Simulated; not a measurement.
# PtSe₂ and PtTe₂: how the bands change down the column

PtSe₂ and PtTe₂ in single layers of one structure, both calculated with the PBE functional and spin–orbit coupling. They differ in one element alone, Se and Te, which stand in one column of the periodic table. Each panel has its zero at its own valence-band top.

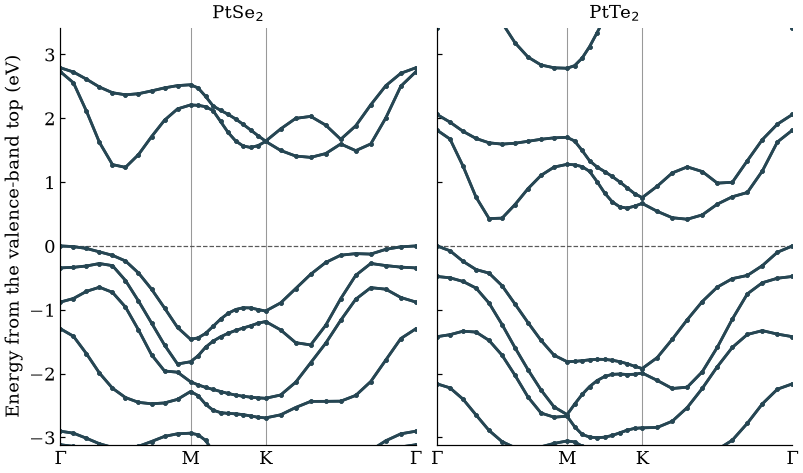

| compound | a (Å) | gap on the path (eV) | kind | valence top | conduction bottom |
| --- | --- | --- | --- | --- | --- |
| PtSe₂ | 3.75 | 1.23 | indirect | Γ | between M and Γ (about 50 % of the way from M) |
| PtTe₂ | 4.03 | 0.42 | indirect | Γ | between K and Γ (about 30 % of the way from K) |

From PtSe₂ to PtTe₂ the gap falls, from 1.23 to 0.42 eV. Both gaps are indirect on this path. Spin–orbit coupling is included.

Run times and hardware (SCF and bands, PBE, spin-orbit, 3 atoms, cutoff 420 eV), on shared hosts:

| formula | k-mesh | hardware | wall time |
| --- | --- | --- | --- |
| PtSe2 | 9×9×1 | 1 × NVIDIA H100 80GB HBM3 (shared by up to 6 runs) with 3 threads of AMD EPYC 7R13 (Zen 3) | 21 s |
| Te2Pt | 6×6×1 | 8 threads of Intel Xeon at 2.70GHz | 29 s |
